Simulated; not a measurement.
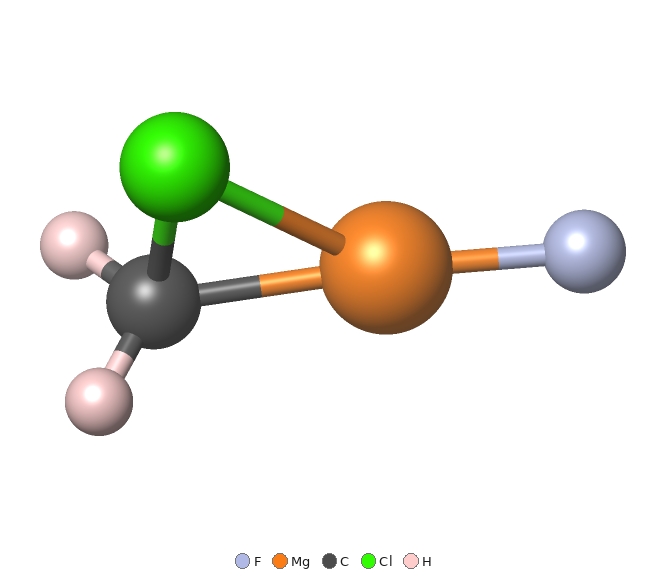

Rendered structure (ball-and-stick style). Every bond is drawn as one stick, whatever its order.

The computed structure is the end point of a PBE0-D4/def2-TZVP optimisation. No frequency run is at hand to confirm it as a minimum.

Question: Count the atoms of each element.

Answer: CH2ClFMg, 6 atoms: 1 carbon, 2 hydrogen, 1 chlorine, 1 fluorine and 1 magnesium.

Question: What is the point group of this geometry?

Answer: Cs.

More results for the same structure follow; atom numbers are the same in all pictures, views and colours differ.

**Dipole moment**

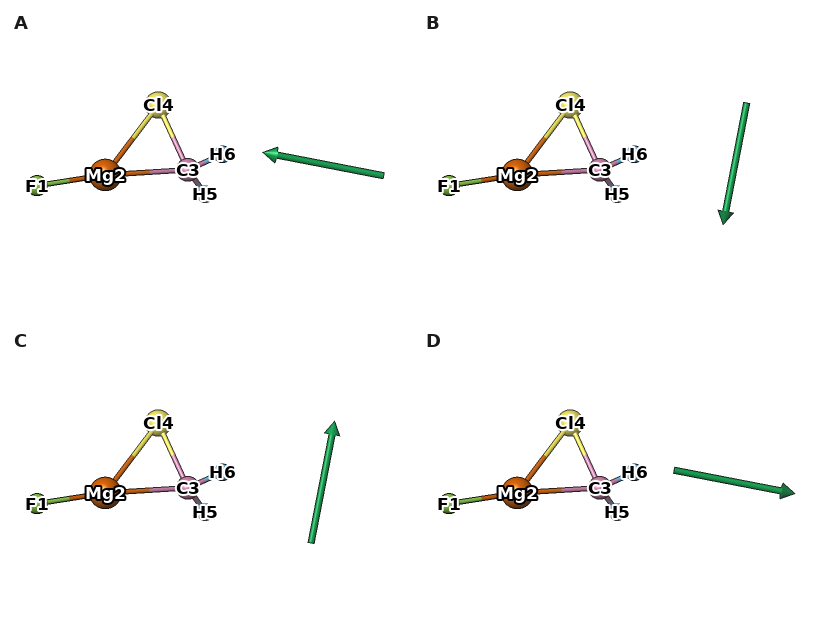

The same molecule four times, each with an arrow. No frequency run is at hand to confirm it as a minimum. Method: RKS PBE0-D4/def2-TZVP.

Question: Which arrow points along the dipole moment, from the negative to the positive end?

Answer: D. The dipole moment is 2.70 D; it points from the side of F1 to the side of H5, H6 (the outermost atoms at the two ends).

**Electronic properties**

No frequency run is at hand to confirm it as a minimum. Method: RKS PBE0-D4/def2-TZVPP.

Predict the main results.

- HOMO energy (Kohn–Sham orbital): −7.45 eV
- LUMO energy (Kohn–Sham orbital): −1.16 eV
- HOMO–LUMO gap: 6.29 eV

**Charges**

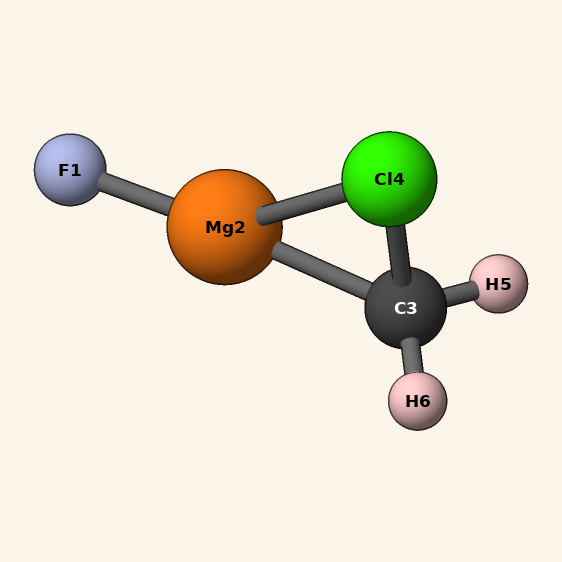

The questions are on Mulliken charges. No frequency run is at hand to confirm it as a minimum. Properties computed with RKS PBE0-D4/def2-TZVP.

Give the Mulliken charges atom by atom.

```json
{"atom": "F1", "value (e)": "−0.57"}
{"atom": "Mg2", "value (e)": "0.92"}
{"atom": "C3", "value (e)": "−0.50"}
{"atom": "Cl4", "value (e)": "−0.18"}
{"atom": "H5", "value (e)": "0.16"}
{"atom": "H6", "value (e)": "0.16"}
```

Mulliken values depend strongly on the basis set and can even reverse the polarity of a bond.

Wall-clock times with 6 atoms in the input: PBE0-D4/def2-TZVPP, 2.2 s; PBE0-D4/def2-TZVP, 18 s. They ran on 2 threads of Arm Neoverse V2. Launch command: `dft run in.yaml --threads 2 --pin off --events-out ev --progress --plain --max-ram 4352MiB`. This isn't a like-for-like benchmark. The hosts were shared, so the times are rough. The program was a development build.
